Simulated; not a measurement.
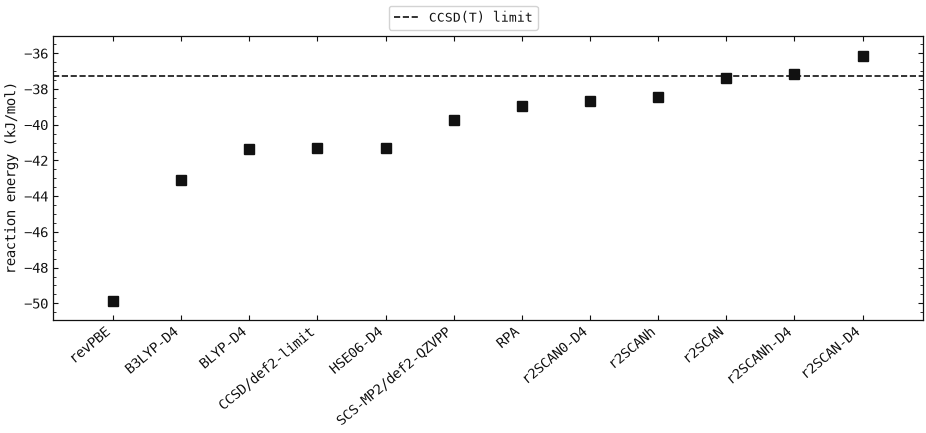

Electronic reaction energy of C₂H₃ClF₂ (CC(F)(F)Cl) + H₂ ([H][H]) → CHClF₂ (FC(F)Cl) + CH₄ (C) (SMILES in brackets) at several levels (functionals in def2-TZVPP unless a basis is named), isolated molecules at PBE0-D4 triple-zeta geometries, minima by their frequencies, no zero-point or thermal terms. The line is frozen-core CCSD(T) at the basis limit (MP2 extrapolated from triple and quadruple zeta, plus CCSD(T) less MP2 in a smaller set). RPA holds a correlation term that converges slowly with the basis, so part of the distance to the limit is basis error. No dispersion term is added to revPBE, r2SCANh and r2SCAN. The distance of SCS-MP2/def2-QZVPP to the limit includes basis error.

### What do zero-point energy and temperature add?

Zero-point change 19.6 kJ/mol; at 298.15 K and 1 bar the CCSD(T) limit plus thermal terms gives an enthalpy of reaction of −20.0 and a free energy of −28.9 kJ/mol (harmonic PBE0-D4 modes, ideal gas).

### What range do the values span, the line included?

From −49.9 kJ/mol (revPBE) to −36.1 kJ/mol (r2SCAN-D4).
